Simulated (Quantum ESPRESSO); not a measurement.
# Energy and gap at +3 % biaxial strain: 1T-NiO2, 1 layer

**Set-up.** Quantum ESPRESSO 7.5 driven by ASE, PBE, GBRV ultrasoft, ESM (bc1); atomic heights clamped; cell area 6.889 Å² at zero strain.

```tsv
strain (%)	energy (meV a cell)	gap on the mesh (eV)
−3	114.21	1.492
−1.5	30.22	1.398
0	0.00	1.311
+1.5	17.78	1.231
```

To predict: What are energy and gap at +3 %, and how stiff is the sheet?

By hand: About zero, E'' = (30.22 + 17.78 − 2 × 0.00)/1.5² = 21.33 meV per %² and E' = (17.78 − 30.22)/3 = −4.15 meV per %. With E = A K ε², where K = (C11 + C22)/2 + C12 (C11 + C12 for a hexagonal sheet), K = 21.33 × 10/(2 × 6.889) × 16.02 = 248 N/m. The parabola gives E(+3 %) = 0.00 + 3 × (−4.15) + 4.5 × 21.33 = 83.6 meV. Continuing the last slope, the gap is 2 × 1.231 − 1.311 = 1.151 eV.

**Check.** E = 77.2 meV and the gap 1.157 eV. The parabola misses by +6.3 meV, too high, since bonds soften under tension. The gap's line misses by −0.006 eV.

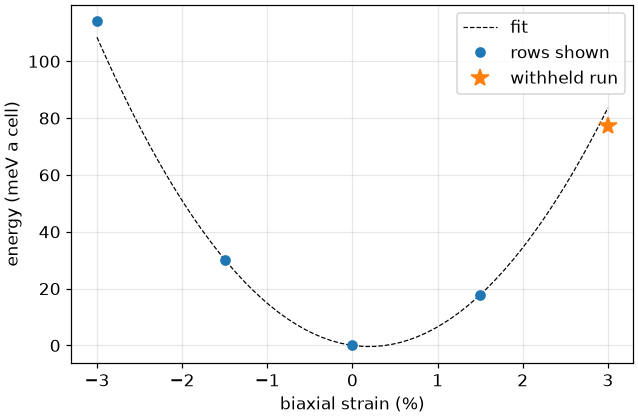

The rows shown, the fit and the withheld run.

**Limits.** Clamped heights stiffen sheets with several planes. Semilocal gap, no spin-orbit coupling.

The run (Quantum ESPRESSO, whole script of 5 runs, PBE, NiO2, k-mesh 18×18×1, cutoff 40 Ry) took 13 min on 2 MPI ranks of Arm Neoverse N1, shared host.

[Logs are printed without paths, hosts, clocks, repeated set-up lines and the standing remarks that a program may print on its own settings, such as how far it seeks lower states.]
